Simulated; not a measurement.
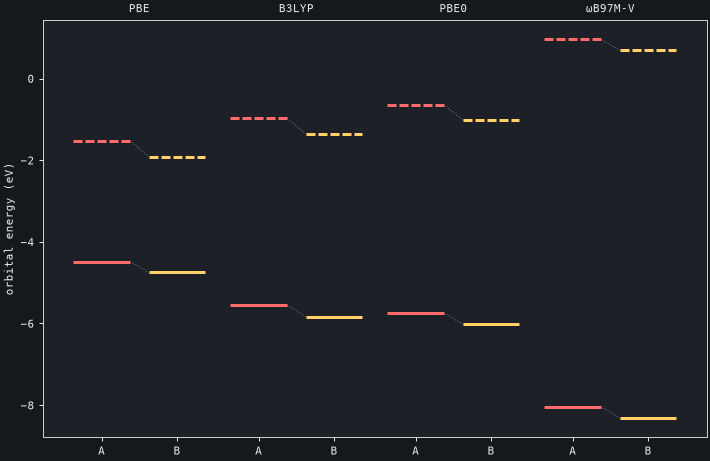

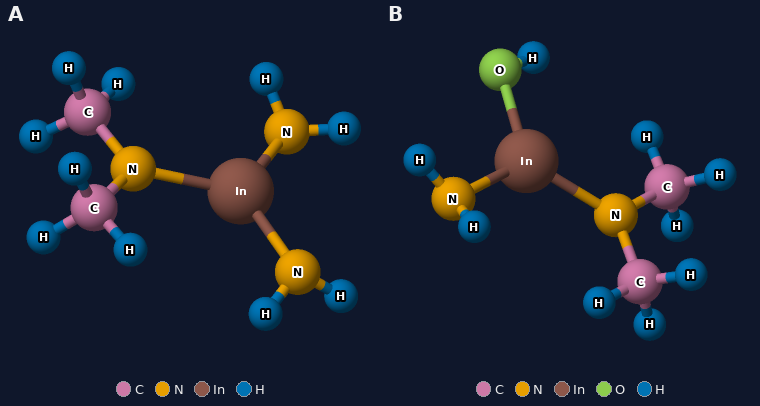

One change: A, C₂H₁₀InN₃ (SMILES C[N](C)[In]([NH2])[NH2]), becomes B, C₂H₉InN₂O (SMILES C[N](C)[In]([NH2])[OH]). NH₂ on In is replaced by OH. HOMO (solid) and LUMO (dashed) computed in def2-TZVPP at PBE0-D4/def2-TZVP geometries, both minima by their frequencies, gas phase. Empty levels above zero depend strongly on the basis.

What does the change do to HOMO and LUMO?

PBE: the HOMO falls by 0.27 eV, the LUMO falls by 0.39 eV, and the separation goes from 2.96 to 2.84 eV. B3LYP: the HOMO falls by 0.29 eV, the LUMO falls by 0.38 eV, and the separation goes from 4.58 to 4.48 eV. PBE0: the HOMO falls by 0.28 eV, the LUMO falls by 0.38 eV, and the separation goes from 5.10 to 5.00 eV. ωB97M-V: the HOMO falls by 0.29 eV, the LUMO falls by 0.27 eV, and the separation goes from 9.00 to 9.01 eV.

Do the functionals agree on the effect?

They agree on the direction for both levels; the HOMO shift lies between −0.29 and −0.27 eV and the LUMO shift between −0.39 and −0.27 eV, while the separations themselves differ by up to 6.2 eV between functionals.

Known limits of this run: core potentials past krypton; spin-orbit coupling is left out, and with In it can shift these values; one conformer of each flexible molecule.
